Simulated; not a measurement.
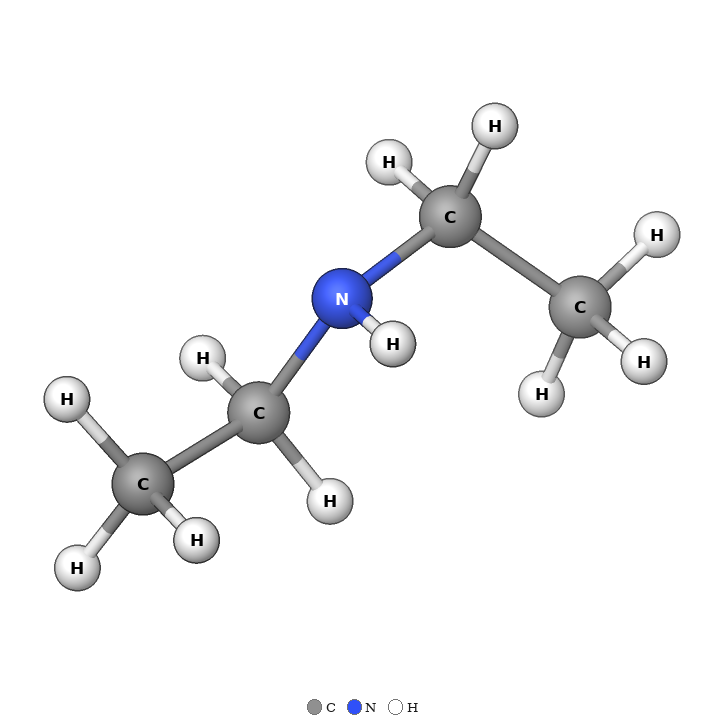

The picture shows the input geometry.

Input:

```yaml
crystal:
  periodic: [false, false, false]
  atoms:
    - {symbol: C, position_ang: [-1.711195, -0.493458, -1.209016]}
    - {symbol: C, position_ang: [-0.605169, -1.273776, -0.507903]}
    - {symbol: N, position_ang: [0.099680, -0.583740, 0.553655]}
    - {symbol: C, position_ang: [0.850669, 0.584299, 0.143599]}
    - {symbol: C, position_ang: [1.610055, 1.171203, 1.314998]}
    - {symbol: H, position_ang: [-2.200458, -1.112026, -1.966160]}
    - {symbol: H, position_ang: [-1.326664, 0.397778, -1.709747]}
    - {symbol: H, position_ang: [-2.476080, -0.174452, -0.494562]}
    - {symbol: H, position_ang: [0.140731, -1.591948, -1.245227]}
    - {symbol: H, position_ang: [-1.024162, -2.192269, -0.084531]}
    - {symbol: H, position_ang: [-0.544719, -0.335393, 1.295629]}
    - {symbol: H, position_ang: [1.557424, 0.264952, -0.631354]}
    - {symbol: H, position_ang: [0.227308, 1.371289, -0.313364]}
    - {symbol: H, position_ang: [2.277314, 0.425815, 1.752082]}
    - {symbol: H, position_ang: [2.202504, 2.034612, 1.004416]}
    - {symbol: H, position_ang: [0.922751, 1.507124, 2.097497]}
basis:
  gaussian: {orbitals: "6-31G*"}
hamiltonian: {xc: {name: PBE}}
md: {timestep: 1 fs, n_steps: 30, ensemble: nve, temperature: 700, initial_velocities: maxwell_boltzmann, seed: 383}
```

Command:

```sh
dft run in.yaml --threads 2 --pin off --events-out ev --progress --plain --max-ram 32768MiB --backend cpu
```

Output (its end):

```
mean field -5808.36959107 eV, -213.4536454175 hartree, gradient 1.3e-5 eV, S^2 0.000000; 1 other end points of the search recorded, 0 dependent functions left out
the calculation of the forces begins
reference -5808.36961573 eV, -213.4536463237 hartree; 21, 21 occupied and 76, 76 virtual orbitals, 1340 factors
md step    30: t =    30.00 fs  T =   250.3 K  F+E_penalty+E_count = -5808.36959107 eV  E_kin = 0.452913 eV  conserved = -5807.91667819 eV  (46 SCF iters)
Total energy: -5808.36961573 eV, -213.4536463237 hartree
Atom 0 at    -1.751798    -0.403986    -1.189997 Å, force    -1.144968     0.239749     0.182976 eV/Å
Atom 1 at    -0.608049    -1.273621    -0.558231 Å, force     1.155686     0.932558    -1.200299 eV/Å
Atom 2 at     0.165215    -0.703972     0.568182 Å, force     1.261604    -0.409696    -1.713999 eV/Å
Atom 3 at     0.960741     0.457598     0.141259 Å, force    -1.120291     0.814289     1.319084 eV/Å
Atom 4 at     1.492661     1.279904     1.295969 Å, force     1.478578    -0.445190     3.266501 eV/Å
Atom 5 at    -2.534723    -1.015969    -1.749048 Å, force     0.989044     0.240096     0.360046 eV/Å
Atom 6 at    -1.500013     0.456054    -1.866730 Å, force     0.297728    -0.575607     0.419590 eV/Å
Atom 7 at    -2.352102     0.034227    -0.341606 Å, force     0.373141    -0.100279    -0.388313 eV/Å
Atom 8 at     0.162114    -1.598731    -1.396510 Å, force    -1.347619     0.290192     1.499797 eV/Å
Atom 9 at    -1.099378    -2.108209    -0.105747 Å, force    -0.402137    -1.350610    -0.018607 eV/Å
Atom 10 at    -0.425345    -0.486984     1.350021 Å, force    -0.641754     0.410898     0.580594 eV/Å
Atom 11 at     1.813587     0.163838    -0.473682 Å, force     0.016012    -0.316255    -0.478386 eV/Å
Atom 12 at     0.283726     1.164224    -0.382379 Å, force     0.381243     0.083636    -0.664612 eV/Å
Atom 13 at     2.200356     0.779037     2.113243 Å, force    -1.377386     0.162874    -1.665276 eV/Å
Atom 14 at     2.077593     2.133927     1.057813 Å, force     1.331458     0.839778    -1.537368 eV/Å
Atom 15 at     0.824851     1.891298     1.925124 Å, force    -1.250339    -0.816432     0.038271 eV/Å
Dipole moment:    -0.152533     0.184581    -0.013767 e Å
```

The calculation finished and met its thresholds.
